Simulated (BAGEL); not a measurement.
**CH6B2O (SMILES BCOB) at HF/6-31G(d) (density fitting with qzvpp-jkfit, spherical functions)**

Aim: the energy change on altering one bond length of CH6B2O at HF/6-31G* (density fitting with qzvpp-jkfit, spherical functions), from 2 runs. 

The results are computed with BAGEL 1.2.2.

## (1) The molecule

CH6B2O: 10 atoms, total charge 0, spin state singlet. As SMILES, `BCOB`. Geometry: relaxed at GFN2-xTB. This is one conformer, not always the lowest.

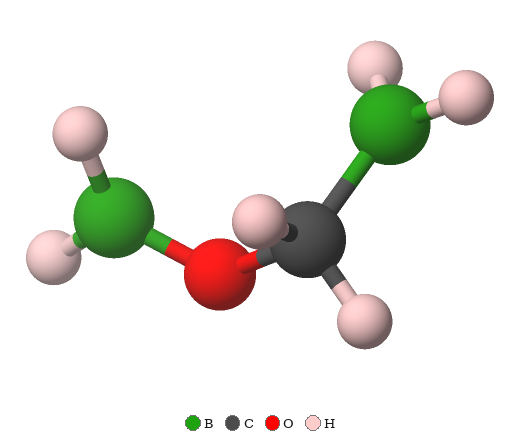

Viewed from a chosen angle; boron green, carbon dark grey, oxygen red, hydrogen pink.

## (2) The energy at HF/6-31G(d) (density fitting with qzvpp-jkfit, spherical functions)

File hf.json:

```json
{ "bagel": [

{
  "title": "molecule",
  "basis": "6-31gs.json",
  "df_basis": "qzvpp-jkfit",
  "angstrom": "true",
  "geometry": [
    { "atom": "B", "xyz": [   -0.714780,   -1.414140,    0.043980 ] },
    { "atom": "C", "xyz": [   -0.610500,    0.028570,   -0.564410 ] },
    { "atom": "O", "xyz": [    0.685350,    0.610680,   -0.600540 ] },
    { "atom": "B", "xyz": [    1.292280,    1.143570,    0.442450 ] },
    { "atom": "H", "xyz": [   -1.758260,   -1.936750,    0.031720 ] },
    { "atom": "H", "xyz": [    0.222690,   -1.940870,    0.495890 ] },
    { "atom": "H", "xyz": [   -1.290830,    0.685870,   -0.000880 ] },
    { "atom": "H", "xyz": [   -0.982530,    0.044050,   -1.598000 ] },
    { "atom": "H", "xyz": [    2.369850,    1.559220,    0.238780 ] },
    { "atom": "H", "xyz": [    0.786720,    1.219780,    1.511010 ] }
  ]
},
{ "title": "hf" },
{ "title": "print", "file": "orbitals.molden", "orbitals": "true" }

]}
```

The basis set 6-31G* is read from a file made from the Basis Set Exchange's data (not shown).

Run with:

```console
$ BAGEL_NUM_THREADS=1 BAGEL hf.json > hf.out
```

What it wrote:

```text
* using 1 threads per process

  ===============================================================
  ===============================================================

  *** Geometry ***

  { "atom" : "B", "xyz" : [     -1.350738,     -2.672337,      0.083110 ] },
  { "atom" : "C", "xyz" : [     -1.153678,      0.053989,     -1.066580 ] },
  { "atom" : "O", "xyz" : [      1.295124,      1.154018,     -1.134856 ] },
  { "atom" : "B", "xyz" : [      2.442055,      2.161034,      0.836109 ] },
  { "atom" : "H", "xyz" : [     -3.322630,     -3.659927,      0.059942 ] },
  { "atom" : "H", "xyz" : [      0.420823,     -3.667713,      0.937096 ] },
  { "atom" : "H", "xyz" : [     -2.439315,      1.296106,     -0.001663 ] },
  { "atom" : "H", "xyz" : [     -1.856713,      0.083242,     -3.019782 ] },
  { "atom" : "H", "xyz" : [      4.478367,      2.946499,      0.451229 ] },
  { "atom" : "H", "xyz" : [      1.486685,      2.305050,      2.855395 ] },

  Number of auxiliary basis functions:      410

  Since a DF basis is specified, we compute 2- and 3-index integrals:
    o Being stored without compression. Storage requirement is 0.015 GB

  Number of basis functions:       68
  Number of electrons      :       30

    * METHOD: MOLECULE                             0.14

  *** RHF ***

  === Nuclear Repulsion ===
   102.9602261903

      * DIIS with orbital gradients will be used.

  === RHF iteration (6-31gs.json) ===
      0       -165.43978467          0.02051595           0.03
      1       -165.54171368          0.01282616           0.03
      2       -165.58629352          0.00220324           0.03
      3       -165.58827942          0.00028726           0.03
      4       -165.58831879          0.00007855           0.03
      5       -165.58832220          0.00002197           0.03
      6       -165.58832247          0.00000773           0.03
      7       -165.58832250          0.00000163           0.03
      8       -165.58832250          0.00000046           0.03
      9       -165.58832250          0.00000023           0.03
     10       -165.58832250          0.00000007           0.03
     11       -165.58832250          0.00000002           0.03
     12       -165.58832250          0.00000001           0.03
    * SCF iteration converged.

    * Permanent dipole moment:
           (    0.673849,     0.228281,    -0.038169) a.u.

    * METHOD: HF                                   0.48

    * METHOD: PRINT                                0.01

  ===============================================================
```

Run time: 0.81 s. Hardware: 1 thread of Arm Neoverse V2, shared host; peak memory 0.084 GiB.

## (3) The distorted shape

File job.json:

```json
{ "bagel": [

{
  "title": "molecule",
  "basis": "6-31gs.json",
  "df_basis": "qzvpp-jkfit",
  "angstrom": true,
  "geometry": [
    { "atom": "B", "xyz": [      -0.730422,      -1.630553,       0.135241 ] },
    { "atom": "C", "xyz": [      -0.610500,       0.028570,      -0.564410 ] },
    { "atom": "O", "xyz": [       0.685350,       0.610680,      -0.600540 ] },
    { "atom": "B", "xyz": [       1.292280,       1.143570,       0.442450 ] },
    { "atom": "H", "xyz": [      -1.773902,      -2.153163,       0.122981 ] },
    { "atom": "H", "xyz": [       0.207048,      -2.157283,       0.587151 ] },
    { "atom": "H", "xyz": [      -1.290830,       0.685870,      -0.000880 ] },
    { "atom": "H", "xyz": [      -0.982530,       0.044050,      -1.598000 ] },
    { "atom": "H", "xyz": [       2.369850,       1.559220,       0.238780 ] },
    { "atom": "H", "xyz": [       0.786720,       1.219780,       1.511010 ] }
  ]
},

{ "title": "hf" },

{ "title": "print", "file": "orbitals.molden", "orbitals": true }

]}
```

The basis set 6-31G* is read from a file made from the Basis Set Exchange's data (not shown).

Run with:

```console
$ BAGEL_NUM_THREADS=1 BAGEL job.json > job.out
```

What it wrote:

```text
* using 1 threads per process

  ===============================================================
  ===============================================================

  *** Geometry ***

  { "atom" : "B", "xyz" : [     -1.380298,     -3.081299,      0.255568 ] },
  { "atom" : "C", "xyz" : [     -1.153678,      0.053989,     -1.066580 ] },
  { "atom" : "O", "xyz" : [      1.295124,      1.154018,     -1.134856 ] },
  { "atom" : "B", "xyz" : [      2.442055,      2.161034,      0.836109 ] },
  { "atom" : "H", "xyz" : [     -3.352189,     -4.068888,      0.232400 ] },
  { "atom" : "H", "xyz" : [      0.391264,     -4.076674,      1.109555 ] },
  { "atom" : "H", "xyz" : [     -2.439315,      1.296106,     -0.001663 ] },
  { "atom" : "H", "xyz" : [     -1.856713,      0.083242,     -3.019782 ] },
  { "atom" : "H", "xyz" : [      4.478367,      2.946499,      0.451229 ] },
  { "atom" : "H", "xyz" : [      1.486685,      2.305050,      2.855395 ] },

  Number of auxiliary basis functions:      410

  Since a DF basis is specified, we compute 2- and 3-index integrals:
    o Being stored without compression. Storage requirement is 0.015 GB

  Number of basis functions:       68
  Number of electrons      :       30

    * METHOD: MOLECULE                             0.14

  *** RHF ***

  === Nuclear Repulsion ===
   100.0138155857

      * DIIS with orbital gradients will be used.

  === RHF iteration (6-31gs.json) ===
      0       -165.42244794          0.02045529           0.03
      1       -165.52254416          0.01297743           0.03
      2       -165.56874154          0.00214709           0.03
      3       -165.57069189          0.00025260           0.03
      4       -165.57072561          0.00007057           0.03
      5       -165.57072864          0.00002101           0.03
      6       -165.57072892          0.00000823           0.03
      7       -165.57072896          0.00000199           0.03
      8       -165.57072896          0.00000045           0.03
      9       -165.57072896          0.00000019           0.03
     10       -165.57072896          0.00000008           0.03
     11       -165.57072896          0.00000002           0.03
     12       -165.57072896          0.00000001           0.03
    * SCF iteration converged.

    * Permanent dipole moment:
           (    0.672290,     0.364200,    -0.099400) a.u.

    * METHOD: HF                                   0.47

    * METHOD: PRINT                                0.01

  ===============================================================
```

It took 0.78 s on 1 thread of Arm Neoverse V2, shared host; peak memory 0.084 GiB.

## (4) Outcome

Level: HF/6-31G* (density fitting with qzvpp-jkfit, spherical functions).

| quantity | value |
| --- | --- |
| first shape: total energy | -165.58832 Eh |
| first shape: dipole moment | 1.81 D |
| first shape: HOMO energy | -11.93 eV |
| first shape: LUMO energy | 2.52 eV |
| first shape: HOMO–LUMO gap | 14.45 eV |
| distorted shape: total energy | -165.57073 Eh |
| distorted shape: dipole moment | 1.96 D |
| distorted shape: HOMO energy | -11.35 eV |
| distorted shape: LUMO energy | 2.29 eV |
| distorted shape: HOMO–LUMO gap | 13.64 eV |
| energy change with the B1–C2 bond stretched from 1.569 to 1.805 Å | 0.479 eV |

**Reading.** With the B1–C2 bond stretched from 1.569 to 1.805 Å the energy rises by 0.48 eV (11.0 kcal/mol). The first shape isn't relaxed at this level, so the change isn't measured from a minimum.
